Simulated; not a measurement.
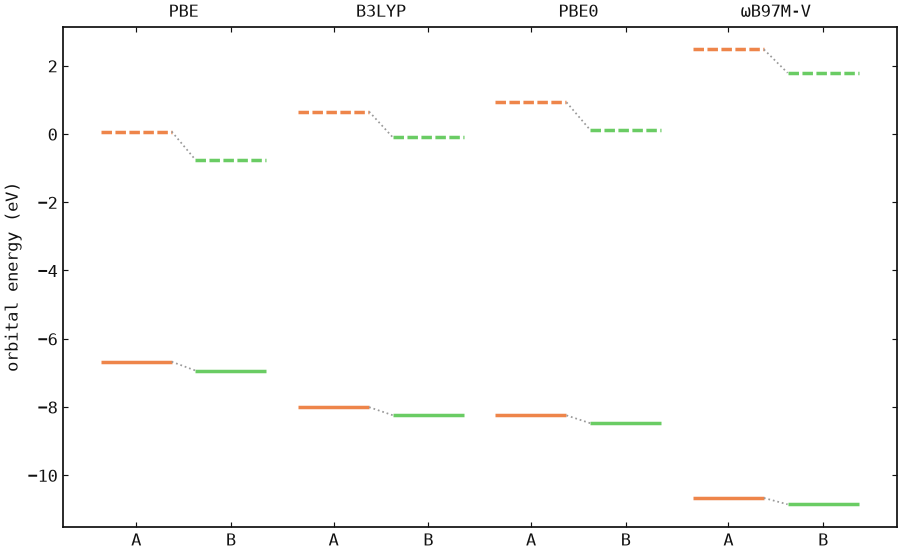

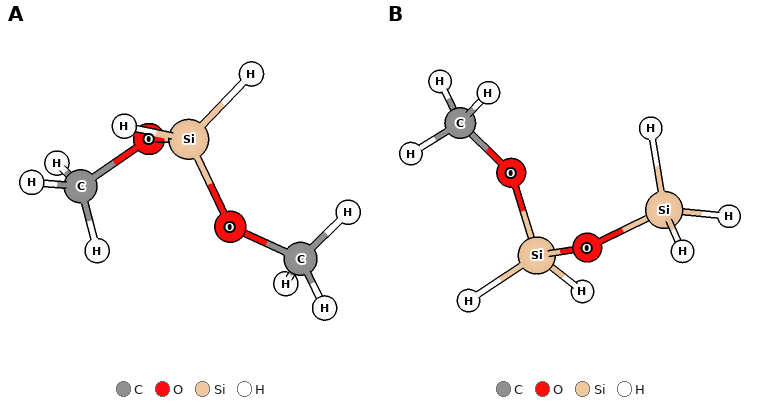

One change: A, C₂H₈O₂Si (SMILES CO[SiH2]OC), becomes B, CH₈O₂Si₂ (SMILES CO[SiH2]O[SiH3]). CH₃ on O is replaced by SiH₃. HOMO (solid) and LUMO (dashed) computed in def2-TZVPP at PBE0-D4/def2-TZVP geometries, both minima by their frequencies, gas phase. Empty levels above zero depend strongly on the basis.

Question: What does the change do to HOMO and LUMO?

Answer: PBE: the HOMO falls by 0.26 eV, the LUMO falls by 0.83 eV, and the separation goes from 6.75 to 6.18 eV. B3LYP: the HOMO falls by 0.24 eV, the LUMO falls by 0.75 eV, and the separation goes from 8.66 to 8.15 eV. PBE0: the HOMO falls by 0.23 eV, the LUMO falls by 0.81 eV, and the separation goes from 9.18 to 8.59 eV. ωB97M-V: the HOMO falls by 0.19 eV, the LUMO falls by 0.69 eV, and the separation goes from 13.15 to 12.65 eV.

Question: Do the functionals agree on the effect?

Answer: They agree on the direction for both levels; the HOMO shift lies between −0.26 and −0.19 eV and the LUMO shift between −0.83 and −0.69 eV, while the separations themselves differ by up to 6.5 eV between functionals.

Caveats: one conformer of each flexible molecule.
